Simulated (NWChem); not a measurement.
# Energy and gradient calculation of GeH₃F

GeH₃F, computed with HF/6-31G**, RHF (NWChem 7.3.0).

The geometry comes from this level: PBE0-D4/def2-TZVP.

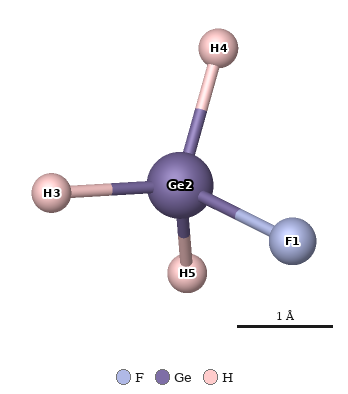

**Figure 1.** The input geometry (ball-and-stick view, seen at a tilt; atoms are numbered from 1 in the order of the input). Sticks mark near contacts.

Input:
```
start test
title "FGeH3"
memory total 2200 mb
charge 0

geometry noautosym nocenter noautoz
load test.xyz
end

basis spherical bse
* library 6-31G**
end

scf
singlet
rhf
thresh 1e-08
maxiter 80
print low
end

task scf gradient
```

File test.xyz:
```
5
FGeH3
F     -1.046500     0.474300     1.162200
Ge     0.068200    -0.041600    -0.072800
H      1.331000    -0.512000     0.658600
H     -0.627800    -1.178000    -0.831200
H      0.325100     1.183600    -0.958100
```

Machine: 1 thread of AMD EPYC (Zen 5), 16 GiB of memory available, shared host.

Command:
```bash
nwchem test.nw > test.out
```

Log:
```
Northwest Computational Chemistry Package (NWChem) 7.3.0
             --------------------------------------------------------

           Job information
           ---------------

    nwchem branch   = 7.3.0
    use scalapack   = T
    input           = test.nw
    prefix          = test.
    data base       = ./test.db
    status          = startup
    nproc           =        1

           Memory information
           ------------------

    heap     =     72089596 doubles =      550.0 Mbytes
    stack    =     72089601 doubles =      550.0 Mbytes
    global   =    144179200 doubles =     1100.0 Mbytes (distinct from heap & stack)
    total    =    288358397 doubles =     2200.0 Mbytes
    verify   = yes
    hardfail = no

           Directory information
           ---------------------

  0 permanent = .
  0 scratch   = .

                                NWChem Input Module
                                -------------------

                                       FGeH3
                                       -----

 Scaling coordinates for geometry "geometry" by  1.889725989
 (inverse scale =  0.529177249)

                             Geometry "geometry" -> ""
                             -------------------------

 Output coordinates in angstroms (scale by  1.889725989 to convert to a.u.)

  No.       Tag          Charge          X              Y              Z
 ---- ---------------- ---------- -------------- -------------- --------------
    1 F                    9.0000    -1.04650000     0.47430000     1.16220000
    2 Ge                  32.0000     0.06820000    -0.04160000    -0.07280000
    3 H                    1.0000     1.33100000    -0.51200000     0.65860000
    4 H                    1.0000    -0.62780000    -1.17800000    -0.83120000
    5 H                    1.0000     0.32510000     1.18360000    -0.95810000

      Atomic Mass
      -----------

      F                 18.998400
      Ge                73.921900
      H                  1.007825

 Effective nuclear repulsion energy (a.u.)     126.6990391133

            Nuclear Dipole moment (a.u.)
            ----------------------------
        X                 Y               Z
 ---------------- ---------------- ----------------
   -11.7310409919     4.5941128508    13.2271370571

            XYZ format geometry
            -------------------
     5
 geometry
 F                    -1.04650000     0.47430000     1.16220000
 Ge                    0.06820000    -0.04160000    -0.07280000
 H                     1.33100000    -0.51200000     0.65860000
 H                    -0.62780000    -1.17800000    -0.83120000
 H                     0.32510000     1.18360000    -0.95810000

 ==============================================================================
                                internuclear distances
 ------------------------------------------------------------------------------
       center one      |      center two      | atomic units |  angstroms
 ------------------------------------------------------------------------------
    2 Ge               |   1 F                |     3.29156  |     1.74182
    3 H                |   2 Ge               |     2.89744  |     1.53326
    4 H                |   2 Ge               |     2.89751  |     1.53329
    5 H                |   2 Ge               |     2.89743  |     1.53325
 ------------------------------------------------------------------------------
                         number of included internuclear distances:          4
 ==============================================================================

 ==============================================================================
                                 internuclear angles
 ------------------------------------------------------------------------------
        center 1       |       center 2       |       center 3       |  degrees
 ------------------------------------------------------------------------------
    1 F                |   2 Ge               |   3 H                |   106.24
    1 F                |   2 Ge               |   4 H                |   106.24
    1 F                |   2 Ge               |   5 H                |   106.26
    3 H                |   2 Ge               |   4 H                |   112.48
    3 H                |   2 Ge               |   5 H                |   112.49
    4 H                |   2 Ge               |   5 H                |   112.50
 ------------------------------------------------------------------------------
                            number of included internuclear angles:          6
 ==============================================================================

 Summary of "ao basis" -> "" (spherical)
 ------------------------------------------------------------------------------
       Tag                 Description            Shells   Functions and Types
 ---------------- ------------------------------  ------  ---------------------
 *                          6-31G**                   on all atoms

                      Basis "ao basis" -> "ao basis" (spherical)
                      -----
  [basis functions not shown]

 Summary of "ao basis" -> "ao basis" (spherical)
 ------------------------------------------------------------------------------
       Tag                 Description            Shells   Functions and Types
 ---------------- ------------------------------  ------  ---------------------
 F                          6-31G**                  6       14   3s2p1d
 Ge                         6-31G**                 12       32   5s4p3d
 H                          6-31G**                  3        5   2s1p

                                 NWChem SCF Module
                                 -----------------

                                       FGeH3

  ao basis        = "ao basis"
  functions       =    61
  atoms           =     5
  closed shells   =    22
  open shells     =     0
  charge          =   0.00
  wavefunction    = RHF
  input vectors   = atomic
  output vectors  = ./test.movecs
  use symmetry    = F
  symmetry adapt  = F

 Forming initial guess at       0.0s

 Starting SCF solution at       0.3s

       Final RHF  results
       ------------------

         Total SCF energy =  -2176.280317920372
      One-electron energy =  -3287.988240814881
      Two-electron energy =    985.008883781226
 Nuclear repulsion energy =    126.699039113282

        Time for solution =      5.3s

                              NWChem Gradients Module
                              -----------------------

                         RHF ENERGY GRADIENTS

    atom               coordinates                        gradient
                 x          y          z           x          y          z
   1 F      -1.977598   0.896297   2.196240   -0.005644   0.002601   0.006259
   2 Ge      0.128879  -0.078613  -0.137572    0.006501  -0.002973  -0.007212
   3 H       2.515225  -0.967540   1.244574    0.001011  -0.000326   0.001681
   4 H      -1.186370  -2.226097  -1.570740   -0.001567  -0.001214  -0.000278
   5 H       0.614350   2.236680  -1.810546   -0.000301   0.001912  -0.000451

 Task  times  cpu:        7.2s     wall:        7.2s
 Total times  cpu:        7.2s     wall:        7.2s
```

Results in brief:

| quantity | value |
| --- | --- |
| outcome | converged |
| total energy | −2176.280318 hartree |
| basis functions | 61 |
| largest force | 0.522 eV/Å |
| wall time | 7.8 s |
| peak memory | 0.1 GiB |
